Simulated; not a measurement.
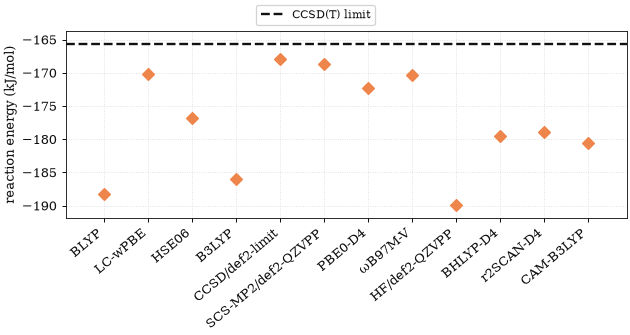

Electronic reaction energy of C₂H₅BrSn (C[CH2][Sn][Br]) [singlet] + HCl (Cl) → SnBrCl ([Cl][Sn][Br]) [singlet] + C₂H₆ (CC) (SMILES in brackets) at several levels (functionals in def2-TZVPP unless a basis is named), isolated molecules at PBE0-D4 triple-zeta geometries, minima by their frequencies, no zero-point or thermal terms. The line is frozen-core CCSD(T) at the basis limit (MP2 extrapolated from triple and quadruple zeta, plus CCSD(T) less MP2 in a smaller set). No dispersion term is added to BLYP, LC-wPBE, HSE06, B3LYP and CAM-B3LYP. The distance of SCS-MP2/def2-QZVPP to the limit includes basis error. Core potentials past Kr. The limit lies 7.4 kJ/mol from CCSD(T)/def2-TZVPP, so the line itself is uncertain by a part of that.

Question: Which level comes closest to the line (CCSD(T) limit), and which misses most?

Answer: Closest CCSD/def2-limit (−167.8 kJ/mol), against −165.7 kJ/mol; farthest HF/def2-QZVPP (−190.0 kJ/mol).

Question: What range do the values span, the line included?

Answer: From −190.0 kJ/mol (HF/def2-QZVPP) to −165.7 kJ/mol (CCSD(T) limit).

Note: no scalar relativity up to krypton; outer-core shells are correlated without core-valence functions, which makes the correlated values less sure; spin-orbit coupling is left out, and with Sn it can shift these values; one conformer of each flexible molecule.
